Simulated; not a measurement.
## Electronic structure of GeH₄O₃ in real space

Input

```
crystal:
  periodic: [false, false, false]
  atoms:
    - { symbol: Ge, position_ang: [0.0, 0.0, 0.0] }
    - { symbol: O, position_ang: [0.0, 0.0, 1.77] }
    - { symbol: H, position_ang: [-0.9095, -0.2814, 2.1071] }
    - { symbol: O, position_ang: [1.6691, 0.0, -0.5894] }
    - { symbol: H, position_ang: [1.9855, -0.9521, -0.7061] }
    - { symbol: H, position_ang: [-0.73, 1.2648, -0.5162] }
    - { symbol: O, position_ang: [-0.8337, -1.4443, -0.5894] }
    - { symbol: H, position_ang: [-1.2883, -1.91, 0.183] }
basis:
  gaussian: { orbitals: def2-SVP }
hamiltonian:
  xc: pbe
  dispersion: d4
relax:
  f_tol: 0.02
  max_steps: 40
output:
  orbitals: {}
```

Run with:

```sh
dft run input.yaml --threads 2 --pin off --max-ram 3072MiB --backend cpu --events-out ev --progress --plain --runs-dir out
```

The fields are those of the relaxed geometry.

Theory: RKS PBE-D4/def2-SVP.

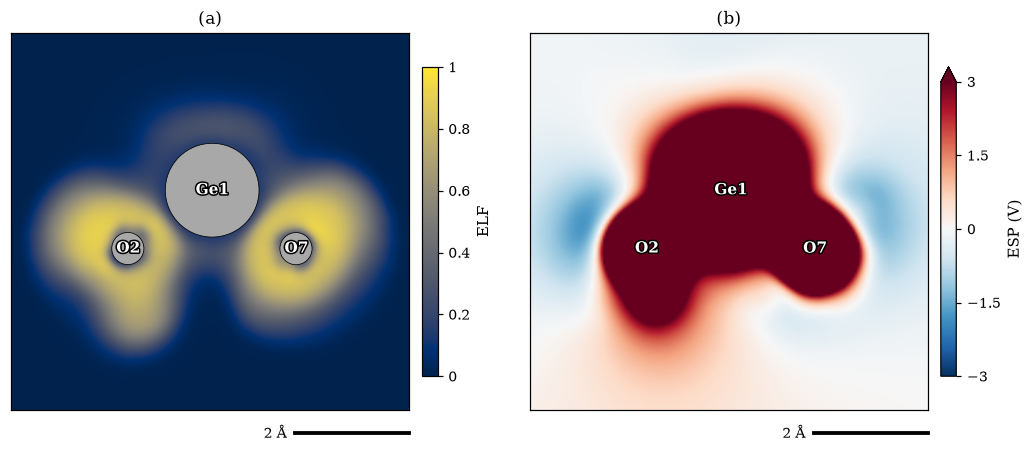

Figure 1. (a) ELF; (b) molecular electrostatic potential on the plane of atoms O2, Ge1 and O7. Grey discs cover the atomic cores in the ELF map.

Interpret the plot.

- The plane passes through Ge and O nuclei.
- Ge–O (1.80 Å): the ELF peaks at about 0.85 in the valence shell of O, 0.6 Å from its nucleus, and is about 0.35 at the midpoint.
- The ELF also peaks beside O7 and O2, away from the bonds: lone-pair regions.
- In this plane, outside the dense part of the molecule, the potential is most negative (−1.8 V) near O2.

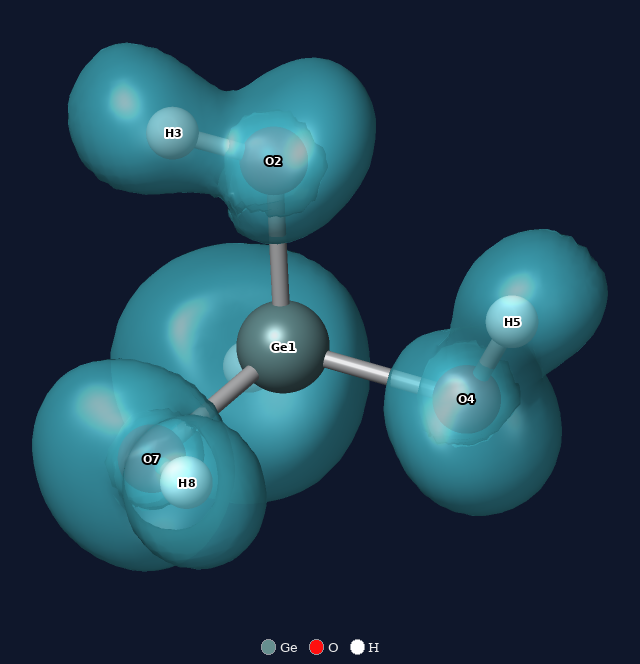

Figure 2. Isosurface of the electron localisation function at 0.75 (cyan), seen at a tilt. Only the valence region is drawn (cores and ρ < 0.01 e/Å³ removed).

Describe the localisation domains.

At this value the surface marks out one region around a hydrogen nucleus and three joined regions spread over several atoms (H, O), in which their bonds and any lone pairs are merged. Profiles from the grid: Ge–O (1.79 Å): the ELF peaks at about 0.85 in the valence shell of O, 0.6 Å from its nucleus, and is about 0.30 at the midpoint. O–H (0.98 Å): the ELF climbs to about 1 towards the hydrogen, as it does in any bond to H: an ordinary covalent bond to hydrogen.

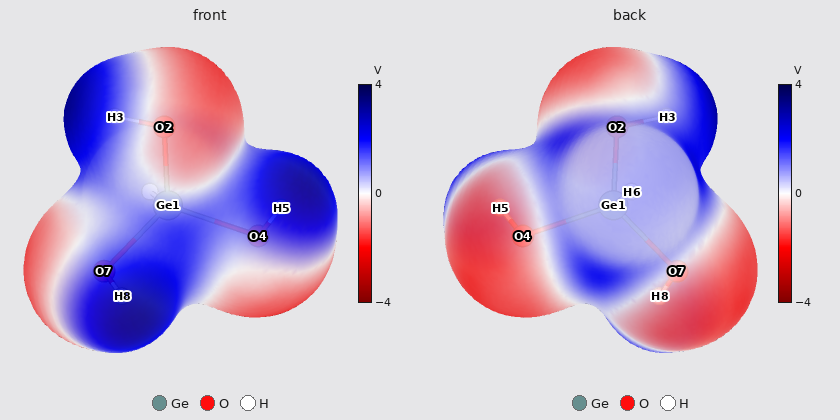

Figure 3. The molecular electrostatic potential painted on the density surface at 0.004 e/bohr³, seen from the front and from behind; the colour scale runs from red (negative) to blue (positive).

Which sites attract a positive test charge, and which a negative one?

A positive charge is drawn to the negative regions and a negative charge to the positive ones. The most negative region (about −1.7 V) lies over O4 and O7, the most positive (about +3.1 V) over H3 and H8.

Run time: the PBE-D4/def2-SVP relaxation behind this (8 atoms in its input) took 23 s (wall time) on 2 threads of Arm Neoverse V1, with a peak memory of 0.13 GiB. The host was shared, and the program was a development build.
